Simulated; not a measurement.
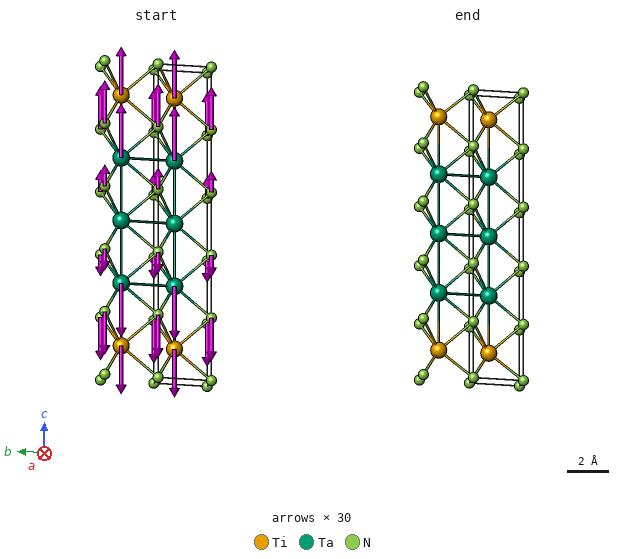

The structure of crystalline Ta3Ti2N5 (a generated structure, set up in P-6m2) (coarse preliminary run) before (left) and after (right) a relaxation, at one scale. The purple arrows give the displacements (the part carried along by the change of the cell is left out), 30 times their true length.

Style: ball-and-stick. Shown: the cell of the calculation, repeated 1 × 2 × 1 with one cell outlined, from a free direction.

The calculation used DFT PBE, scalar-relativistic, plane waves, PAW. Settings: plane-wave cutoff 420 eV; k-point mesh 6 × 6 × 1; occupations gaussian; smearing width 0.1 eV; collinear spin; cell and atoms relaxed; force threshold 0.04 eV/Å; at most 70 steps.

Question: What changed between the two?

Answer: The largest moves relative to the cell, 0.089 Å, are those of Ta atoms. Largest moves by element: Ta 0.089 Å, Ti 0.080 Å, N 0.071 Å. The drawn cell changes as follows: a = b 3.129 → 2.936 Å (−6.2 %), c 15.354 → 14.095 Å (−8.2 %); the volume changes by −19.2 %. Near-neighbour distances that change, for instance: Ti–Ti 3.071 → 2.660 Å, Ta–Ti 3.071 → 2.810 Å, N–Ti 2.371 → 2.155 Å, Ti–Ti 3.129 → 2.936 Å. Bond angles that change, for instance: Ti–N–Ti 80.7° → 76.2°, Ti–N–Ti 82.6° → 85.9°. The space group stays P-6m2 (No. 187). The energy falls by 3.994 eV per cell of the calculation in 5 accepted moves (7 points after the start). Largest force component: 0.9 eV/Å at the start, 0.005 eV/Å at the end. Pressure: −40.30 GPa at the start and 0.02 GPa at the end. The SCF was repeated twice at an unchanged geometry on a basis and grid sized afresh for the cell, which shifted the energy by 24.3 meV per cell of the calculation at most. The run may lie on a higher electronic state than the lowest, so the end point isn't shown to be the ground-state structure.

Run time: the PBE cell relaxation behind this (10 atoms in its input) needed 63 s on one thread of Intel Xeon 6975P-C (Granite Rapids), with a peak memory of 0.5 GiB. Launch command: `dft run input.yaml --threads 1 --pin off --max-ram 2560MiB --backend cpu --events-out ev --progress --plain --runs-dir out`. The host was shared with other jobs. The program was a development build.
